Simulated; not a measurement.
# 8 H2 in a periodic box: molecular dynamics

Aim: see how the packed molecules move, order and perhaps react. The start is relaxed first. Runs: 300 steps of 0.5 fs under a Langevin thermostat at 400 K; 400 steps of 0.5 fs under a Nosé-Hoover thermostat at 400 K. The molecules were packed at random to 0.112 g/cm³.

Program: an electronic-structure code. Level of theory: DFT PBE+D3(BJ), plane waves, PAW, scalar-relativistic, no spin polarisation. These are calculated values, not measurements.

## 1. The structure to begin with

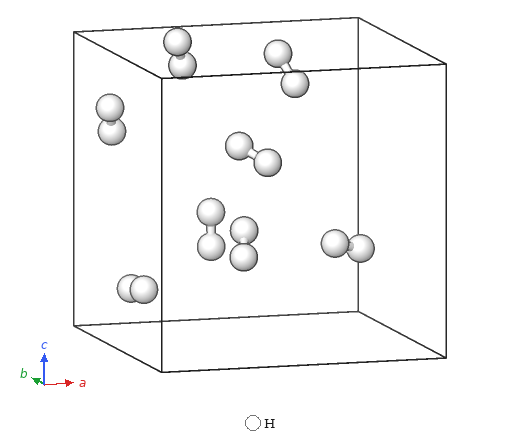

Start, viewed slightly off an axis; hydrogen white. Each atom of the cell is drawn once.

Structure file:

```
CELL_PARAMETERS angstrom
6.21446 0.00000 0.00000
0.00000 6.21446 0.00000
0.00000 0.00000 6.21446
ATOMIC_POSITIONS crystal
H 0.42132 0.84875 0.36616
H 0.42413 0.85476 0.24773
H 0.76100 0.53613 0.29230
H 0.86528 0.58434 0.26273
H 0.50879 0.36820 0.97705
H 0.55097 0.31165 0.88169
H 0.15543 0.31099 0.96387
H 0.11785 0.24576 0.05554
H 0.40428 0.41526 0.37304
H 0.37608 0.32848 0.29725
H 0.17235 0.95040 0.10242
H 0.18104 0.83296 0.11667
H 0.07502 0.87488 0.73389
H 0.10305 0.94388 0.64156
H 0.45342 0.30623 0.61856
H 0.37719 0.38319 0.66690
```

## 2. Preparing the start

Input file input.yaml:

```yaml
accuracy: low
crystal:
  lattice:
    - [6.214465, 0.0, 0.0]
    - [0.0, 6.214465, 0.0]
    - [0.0, 0.0, 6.214465]
  atoms:
    - { symbol: H, position: [0.4213224, 0.8487526, 0.3661644] }
    - { symbol: H, position: [0.42413, 0.8547562, 0.2477287] }
    - { symbol: H, position: [0.7610033, 0.5361285, 0.292296] }
    - { symbol: H, position: [0.8652758, 0.5843361, 0.2627289] }
    - { symbol: H, position: [0.5087871, 0.3681984, 0.977052] }
    - { symbol: H, position: [0.550973, 0.3116492, 0.8816922] }
    - { symbol: H, position: [0.1554336, 0.3109914, -0.0361264] }
    - { symbol: H, position: [0.1178462, 0.2457566, 0.055539] }
    - { symbol: H, position: [0.4042834, 0.4152636, 0.3730441] }
    - { symbol: H, position: [0.3760777, 0.3284815, 0.2972532] }
    - { symbol: H, position: [0.1723466, 0.9503963, 0.1024184] }
    - { symbol: H, position: [0.1810364, 0.832956, 0.1166731] }
    - { symbol: H, position: [0.0750212, 0.8748763, 0.7338915] }
    - { symbol: H, position: [0.103053, 0.9438756, 0.6415646] }
    - { symbol: H, position: [0.4534171, 0.3062262, 0.6185603] }
    - { symbol: H, position: [0.3771859, 0.38319, 0.6668958] }
basis:
  ecutwfc: 420.0
kpoints:
  mp_grid: { grid: [1, 1, 1] }
hamiltonian:
  xc: pbe
  dispersion: d3bj
scf:
  occupations: { method: fermi_dirac, width: 0.05 }
  lower_state_search: "off"
relax:
  f_tol: 0.3
  max_steps: 15
  adjacent_minimum: "off"
```

On the command line:

```sh
$ dft run input.yaml --threads 1 --pin off --max-ram 3072MiB --backend cpu --events-out ev --progress --plain --runs-dir out
```

Standard output:

```text
Warning: RAYON_NUM_THREADS=1 ignored (pool sized by the plan → 1); use --threads N
Engine: dft, aarch64-unknown-linux-gnu
Pseudopotentials: kind: paw
Pseudopotential: H, paw, valence charge 1, recommended cutoff 420 eV (normal), H.paw
Functional definition: PBE
  parameter kappa = 0.804
  parameter beta = 0.06672455060314922
  exchange = pbe_x(kappa = kappa, mu = beta*pi^2/3)
  correlation = pbe_c(beta = beta)
Crystal: 16 atoms, lattice volume = 240.000 Å³
Basis set: ecut = 420 eV, 4697 PW (Γ), exchange–correlation on 90×90×90 points (8 copies of the dense FFT grid, shifted against one another)
Bands: 24, of which v1, the nominal top of the filled ones, is band 8 counted from 1 (7 counted from 0)
Symmetry: 1 space group operations
Space group: P1 (ITA 1), of the structure as read, at distance tolerance 6.2e-5 Å
k-points: 1
Non-local potential: H, projectors of the file, l = 0: 2, l = 1: 1
PAW form: soft (Blöchl's): semilocal exchange-correlation on the pseudo side does not see the compensation charge
PAW one-centre angular grid: H, 110 points (default); XC on 64 Gauss nodes
Initial density: superposition of atomic densities (neutral atoms: chi_scale 0, normalization atom), corrected by the library's trained network
Initial wavefunctions: pseudopotential atomic-orbital guess
Functional: x = pbe(κ = 0.804, μ = 0.2195149727645171), c = pbe(β = 0.06672455060314922)
SCF iter   1: F=—  HF=-253.164945 eV  |F-HF|=—  |Δ(HF+E_count)|=         —  Δρ=2.84e-3  dr2=2.15e-2  ethr=1.77e-3  ⟨swp⟩=7.0  Hψ=135  notcnv=0  defer=1
preconditioner: auto → Resta (q_TF=auto, 1.737 Å⁻¹)  ε∞=1.6  [insulator: Δε(μ)=7.660 eV  Ē_g=12.871 eV  σ=0.050 eV  W_gap=1.00  n_scr=18 (ndim 8)  ℏωp=9.6 eV  f_vac=0.285  D(μ)=0.00/eV (n_scr^D=0)  ε∞_Penn≈1.6  vacuum switching on, ρ_ref=1.2e-2 e/Å³]
SCF iter   2: F=—  HF=-253.167642 eV  |F-HF|=—  |Δ(HF+E_count)|=   2.70e-3  Δρ=1.22e-3  dr2=4.37e-3  ethr=1.34e-4  ⟨swp⟩=2.0  Hψ=36  notcnv=0  defer=12
SCF iter   3: F=—  HF=-253.170385 eV  |F-HF|=—  |Δ(HF+E_count)|=   2.74e-3  Δρ=2.02e-4  dr2=6.82e-5  ethr=2.73e-5  ⟨swp⟩=2.0  Hψ=24  notcnv=0  defer=12
iter 4 did not close the SCF: its close was put off for the readings that it lacked (scf_convergence_deferred on its scf_iter line)
SCF iter   4: F=-253.170426 eV  HF=-253.170424 eV  |F-HF|=1.34e-6  |Δ(HF+E_count)|=   3.91e-5  Δρ=3.06e-5  dr2=2.12e-6  ethr=4.26e-7  ⟨swp⟩=2.0  Hψ=32  notcnv=0  defer=12
iter 5 did not close the SCF: its close was put off for the readings that it lacked (scf_convergence_deferred on its scf_iter line)
SCF iter   5: F=-253.170426 eV  HF=-253.170426 eV  |F-HF|=1.76e-8  |Δ(HF+E_count)|=   1.55e-6  Δρ=4.83e-6  dr2=3.65e-8  ethr=1.33e-8  ⟨swp⟩=3.0  Hψ=20  notcnv=0  defer=12
SCF iter   6: F=-253.170426 eV  HF=-253.170426 eV  |F-HF|=2.39e-10  |Δ(HF+E_count)|=   2.32e-8  Δρ=7.41e-7  dr2=1.04e-9  ethr=2.28e-10  ⟨swp⟩=1.0  Hψ=48  notcnv=0
SCF 1 converged in 6 iterations: F = -253.170426 eV  dr2 = 1.04e-9
relax step   1: F+E_penalty+E_count = -253.17042586 eV  Δ(F+E_penalty+E_count) = +0.000e0 eV  max|allowed force component| = 8.978e-1 eV/Å  Δτ_max = 0.0000 Å  (6 SCF iters, dr2 threshold 1.00e-4 eV, accepted)
Initial density: handed on by an earlier stage of this run
Initial wavefunctions: those handed on with the density
iter 1 solved again at ethr=2.89e-3 eV; its pass at ethr=3.10e-3 eV (dr2=4.63e-1 eV) is discarded
SCF iter   1: F=—  HF=-253.691923 eV  |F-HF|=—  |Δ(HF+E_count)|=         —  Δρ=1.98e-2  dr2=4.89e-1  ethr=2.89e-3  ⟨swp⟩=1.0  Hψ=114  notcnv=0  defer=6
preconditioner: auto → Resta (q_TF=auto, 1.737 Å⁻¹)  ε∞=1.6  [insulator: Δε(μ)=8.180 eV  Ē_g=12.682 eV  σ=0.050 eV  W_gap=1.00  n_scr=18 (ndim 8)  ℏωp=9.6 eV  f_vac=0.296  D(μ)=0.00/eV (n_scr^D=0)  ε∞_Penn≈1.6]
SCF iter   2: F=—  HF=-253.598245 eV  |F-HF|=—  |Δ(HF+E_count)|=   9.37e-2  Δρ=8.50e-3  dr2=7.71e-2  ethr=2.89e-3  ⟨swp⟩=3.0  Hψ=21  notcnv=0  defer=6
SCF iter   3: F=—  HF=-253.593003 eV  |F-HF|=—  |Δ(HF+E_count)|=   5.24e-3  Δρ=9.98e-4  dr2=1.01e-3  ethr=4.82e-4  ⟨swp⟩=3.0  Hψ=22  notcnv=0  defer=9
SCF iter   4: F=—  HF=-253.593642 eV  |F-HF|=—  |Δ(HF+E_count)|=   6.39e-4  Δρ=1.06e-4  dr2=4.11e-5  ethr=6.31e-6  ⟨swp⟩=3.0  Hψ=19  notcnv=0  defer=11
SCF iter   5: F=—  HF=-253.593645 eV  |F-HF|=—  |Δ(HF+E_count)|=   2.76e-6  Δρ=1.95e-5  dr2=7.50e-7  ethr=2.57e-7  ⟨swp⟩=3.0  Hψ=37  notcnv=0  defer=12
SCF iter   6: F=-253.593645 eV  HF=-253.593645 eV  |F-HF|=1.23e-8  |Δ(HF+E_count)|=   1.64e-7  Δρ=3.57e-6  dr2=2.65e-8  ethr=6.25e-10  ⟨swp⟩=4.0  Hψ=52  notcnv=0
SCF 2 converged in 6 iterations: F = -253.593645 eV  dr2 = 2.65e-8
relax step   2: F+E_penalty+E_count = -253.59364455 eV  Δ(F+E_penalty+E_count) = -4.232e-1 eV  max|allowed force component| = 2.849e-1 eV/Å  Δτ_max = 0.1949 Å  (6 SCF iters, accepted)
SCF converged after 6 iterations
Free energy (F): -253.593645 eV
Harris-Foulkes:  -253.593645 eV  (|F-HF|=1.23e-8)
Internal energy: -253.593645 eV  (E = F + TS)
E sigma→0 (E₀):  -253.593645 eV
Fermi energy:    -3.935668 eV
--- Per-component energies (eV) ---
  E_band       = -146.041452
  E_kinetic    = 218.895720
  E_local      = -457.112817  (includes V_loc(G=0)·N_el)
  E_nonlocal   = 27.389862
  E_hartree    = 129.587329
  E_xc         = -142.285851
  E_vxc        = -182.911505  (∫ρ·V_xc dr)
  E_paw        = -9.259420  (= ΣΔE_a)
  E_vpaw       = -11.457404  (= ΣTr[D̂ρ^β])
  E_aug_tail   = -0.020335  (compensation charges beyond the density's cutoff)
  E_ewald      = -20.543500
  E_disp       = -0.244632  (pairwise vdW)
  E_smearing   = -0.000000  (= −TS)
  E_closure    = 0.000000  (closes the sum)
  Σ components = -253.593645   (vs F -253.593645, Δ=0.00e0)
--- Forces (eV/Å), atoms counted from 1 ---
  atom   1  H      0.12922245    -0.00484445     0.22762863
  atom   2  H      0.13695087     0.00528441     0.02083658
  atom   3  H     -0.01330876    -0.01126049     0.00484051
  atom   4  H      0.06359780     0.03434162    -0.01022184
  atom   5  H      0.12483487    -0.00876458     0.28485230
  atom   6  H      0.06177350     0.02153933     0.08788135
  atom   7  H     -0.04829707     0.00798385    -0.09806365
  atom   8  H     -0.09365226     0.12132697     0.00314527
  atom   9  H     -0.02899337    -0.03944915    -0.10088965
  atom  10  H      0.03120266     0.04103243    -0.27483597
  atom  11  H     -0.10406920    -0.00362691    -0.08582023
  atom  12  H     -0.12008272    -0.13755129    -0.01912459
  atom  13  H     -0.02581699    -0.01448015    -0.02984002
  atom  14  H     -0.00100240     0.01190875    -0.06571643
  atom  15  H      0.02151356    -0.09676682    -0.08051891
  atom  16  H     -0.13391273     0.07331062     0.13581739
  max |Σ_I F_I| component: 3.98e-5 eV/Å
--- Relaxed structure (2 steps of the walk, 2 accepted, 0 SCFs on fresh bases) ---
  F+E_penalty+E_count = -253.59364455 eV   max|allowed force component| = 2.849e-1 eV/Å
  atoms:
    - { symbol: H, position: [0.4383699434248702, 0.8466217554253942, 0.38179104208835735] }
    - { symbol: H, position: [0.44251160148311974, 0.8530297087423323, 0.26226786865146645] }
    - { symbol: H, position: [0.7611740087252212, 0.536388916202337, 0.2918254571987952] }
    - { symbol: H, position: [0.8671354103726422, 0.5856929985205658, 0.2624601689851493] }
    - { symbol: H, position: [0.5202609596418989, 0.3670390713692483, 1.0062225567567598] }
    - { symbol: H, position: [0.5585305201437523, 0.3139545184411272, 0.9050326257521205] }
    - { symbol: H, position: [0.15221023076674567, 0.31258635096963366, -0.04045850559412045] }
    - { symbol: H, position: [0.11283492191025674, 0.25133600627172875, 0.05512555179103718] }
    - { symbol: H, position: [0.4030455595273079, 0.4141989826655657, 0.35247431853495964] }
    - { symbol: H, position: [0.3774584792887587, 0.331067851657653, 0.269283077872939] }
    - { symbol: H, position: [0.15673583486245005, 0.9486371946721188, 0.0895832404941974] }
    - { symbol: H, position: [0.16324335004962845, 0.8304987825113092, 0.10542361919747464] }
    - { symbol: H, position: [0.07420627027463672, 0.8744055719041001, 0.7329857784033006] }
    - { symbol: H, position: [0.10312291541446934, 0.9440024811356673, 0.6391205404497234] }
    - { symbol: H, position: [0.4460389486732015, 0.30488457876823394, 0.6160771224534456] }
    - { symbol: H, position: [0.3703137454410409, 0.3814897307429849, 0.6681613369643946] }
```

Wall time 1.8 s (1 thread of Arm Neoverse V1, shared host); peak memory 0.28 GiB.

Step by step:

```csv
step,energy from step 1 (eV/cell),largest force component (eV/Å)
1,0.0000,0.8978
2,-0.4232,0.2849
```

Step 1 is the start.

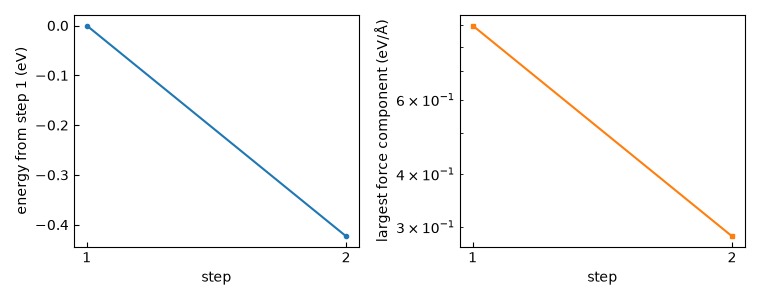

Energy and largest force along the relaxation.

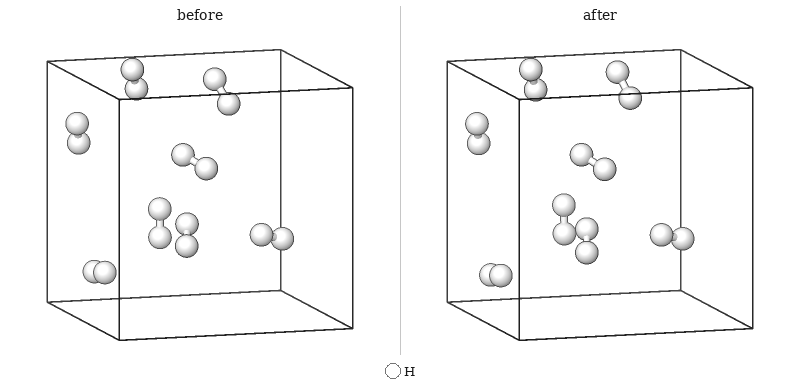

Before and after, at one scale. Each atom of the cell is drawn once.

The atom that moved most is H5, by 0.19 Å.

## 3. Run 1

300 steps of 0.5 fs under a Langevin thermostat at 400 K, from the relaxed start. H is given a mass of 2.014 u.

Input file input.yaml:

```yaml
accuracy: low
crystal:
  lattice:
    - [6.214465, 0.0, 0.0]
    - [0.0, 6.214465, 0.0]
    - [0.0, 0.0, 6.214465]
  atoms:
    - { symbol: H, position: [0.43836994, 0.84662176, 0.38179104] }
    - { symbol: H, position: [0.4425116, 0.85302971, 0.26226787] }
    - { symbol: H, position: [0.76117401, 0.53638892, 0.29182546] }
    - { symbol: H, position: [0.86713541, 0.585693, 0.26246017] }
    - { symbol: H, position: [0.52026096, 0.36703907, 1.00622256] }
    - { symbol: H, position: [0.55853052, 0.31395452, 0.90503263] }
    - { symbol: H, position: [0.15221023, 0.31258635, -0.04045851] }
    - { symbol: H, position: [0.11283492, 0.25133601, 0.05512555] }
    - { symbol: H, position: [0.40304556, 0.41419898, 0.35247432] }
    - { symbol: H, position: [0.37745848, 0.33106785, 0.26928308] }
    - { symbol: H, position: [0.15673583, 0.94863719, 0.08958324] }
    - { symbol: H, position: [0.16324335, 0.83049878, 0.10542362] }
    - { symbol: H, position: [0.07420627, 0.87440557, 0.73298578] }
    - { symbol: H, position: [0.10312292, 0.94400248, 0.63912054] }
    - { symbol: H, position: [0.44603895, 0.30488458, 0.61607712] }
    - { symbol: H, position: [0.37031375, 0.38148973, 0.66816134] }
basis:
  ecutwfc: 420.0
kpoints:
  mp_grid: { grid: [1, 1, 1] }
hamiltonian:
  xc: pbe
  dispersion: d3bj
scf:
  occupations: { method: fermi_dirac, width: 0.05 }
  lower_state_search: "off"
md:
  timestep: 0.5
  n_steps: 300
  ensemble: nvt_langevin
  temperature: 400.0
  initial_velocities: maxwell_boltzmann
  seed: 963148
  friction: 0.02
  masses: [{ species: H, mass: 2.014 }]
```

On the command line:

```sh
$ dft run input.yaml --threads 1 --pin off --max-ram 3072MiB --backend cpu --events-out ev --progress --plain --runs-dir out
```

Standard output, cut to the lines that bear on the results:

```text
Warning: md: disabling space-group detection — thermal motion breaks the input geometry's symmetry, so no spatial operation reduces the k-mesh or symmetrises the density; time reversal is kept, so that k and −k are solved as one point where they differ and the mesh holds both, and exact [...]
Warning: RAYON_NUM_THREADS=1 ignored (pool sized by the plan → 1); use --threads N
[...]
[... 3 set-up lines as earlier in the session ...]
[...]
Crystal: 16 atoms, lattice volume = 240.000 Å³
[...]
E sigma→0 (E₀):  -253.845713 eV
Fermi energy:    -3.557120 eV
[...]
--- Forces (eV/Å), atoms counted from 1 ---
  atom   1  H     -0.54688074    -0.00262296     1.44768938
  atom   2  H      0.77779185    -0.19325374    -1.48949192
  atom   3  H     -0.01652113    -0.07397629     0.00417915
  atom   4  H      0.03665479     0.07759048    -0.02602536
  atom   5  H      0.11328368     0.14978457    -0.16494171
  atom   6  H     -0.07936891    -0.11288415     0.11830878
  atom   7  H     -0.25554719     0.18109058     0.28048313
  atom   8  H      0.20709233    -0.02301797    -0.27611696
[...]
--- MD trajectory: 300 steps, t = 0.0 → 150.0 fs ---
  final state: T = 451.6 K   F+E_penalty+E_count = -253.84571315 eV   E_kin = 0.933904 eV
```

Run time: 2.9 min. Hardware: 1 thread of Arm Neoverse V1, shared host; peak memory 0.28 GiB.

## 4. What the atoms did

The trajectory, every 22 steps (energies from step 0); msd is the mean square displacement from the start, the centre of mass held:

```csv
time (fs),T (K),potential energy change (meV/atom),msd H (Å²)
0.0,375,0.0,0.000
11.0,367,-5.3,0.037
22.0,393,-6.3,0.142
33.0,345,-5.0,0.284
44.0,312,-6.9,0.412
55.0,412,-6.2,0.498
66.0,347,-1.0,0.598
77.0,330,-3.7,0.679
88.0,354,-13.6,0.792
99.0,367,-17.6,1.006
110.0,327,-16.1,1.168
121.0,358,-15.8,1.258
132.0,442,-16.8,1.325
143.0,406,-14.7,1.428
150.0,452,-15.8,1.539
```

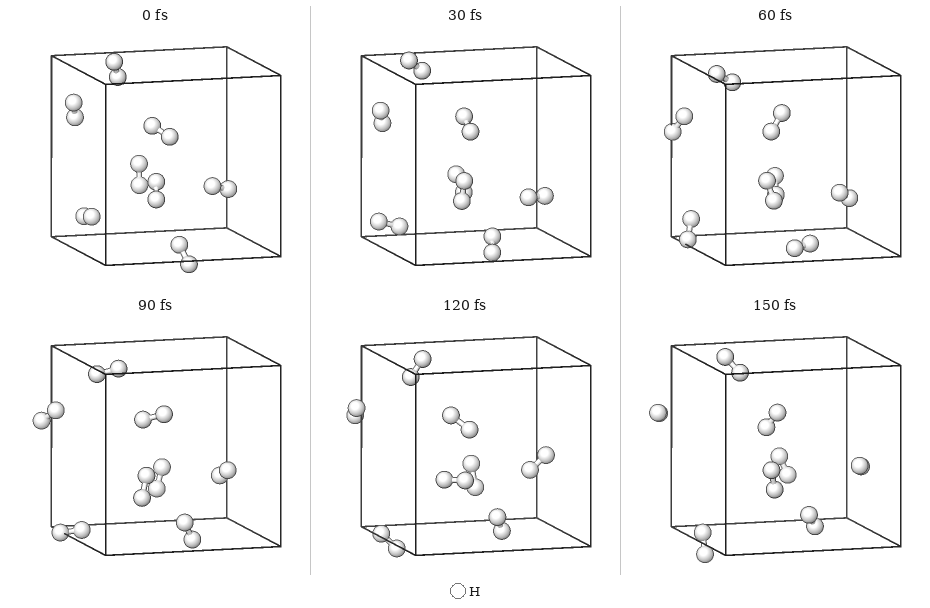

The system at six times, viewed slightly off an axis. Each atom of the cell is drawn once. Atoms are followed across the cell's faces. Sticks are the contacts of the first frame, kept unless stretched by 40 %.

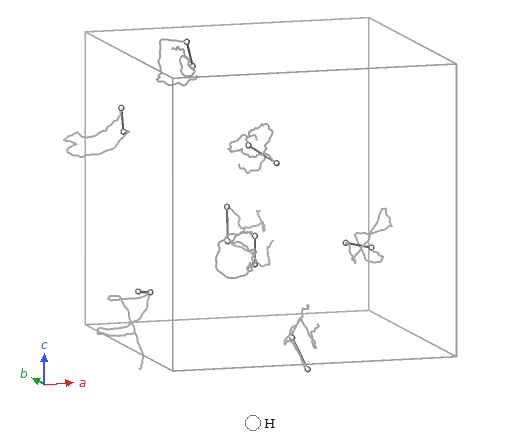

The track of every atom over the whole run, drawn from its starting place (pale balls).

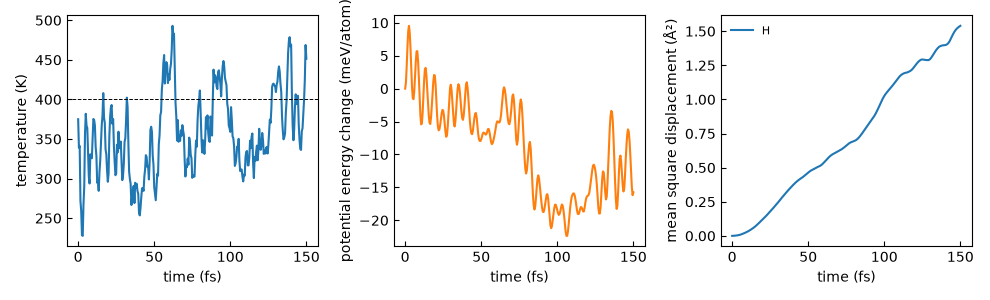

Time series of the run, each on its own scale. The dashed line is the set temperature.

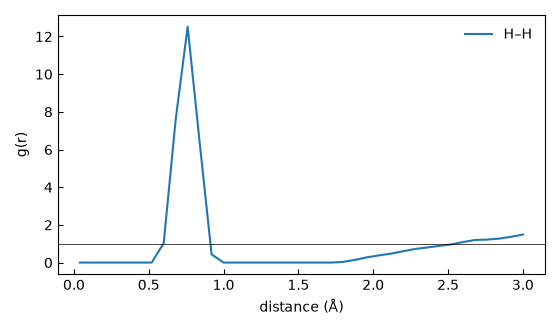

Pair distribution functions over the second half of the run, in bins of 0.08 Å, lightly smoothed, out to 3.1 Å.

First peaks of g(r) (not always the tallest), and, where a minimum follows, the mean number of second-named atoms round a first-named one up to the next minimum:

```csv
pair,peak (Å),height,minimum (Å),neighbours
H–H,0.76,12.5,1.00,1.0
```

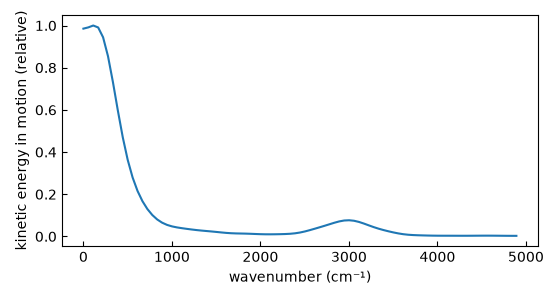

Power spectrum of the mass-weighted velocities; a run of 150 fs resolves no finer than about 440 cm⁻¹.

(Continued in part 2 of 2.)
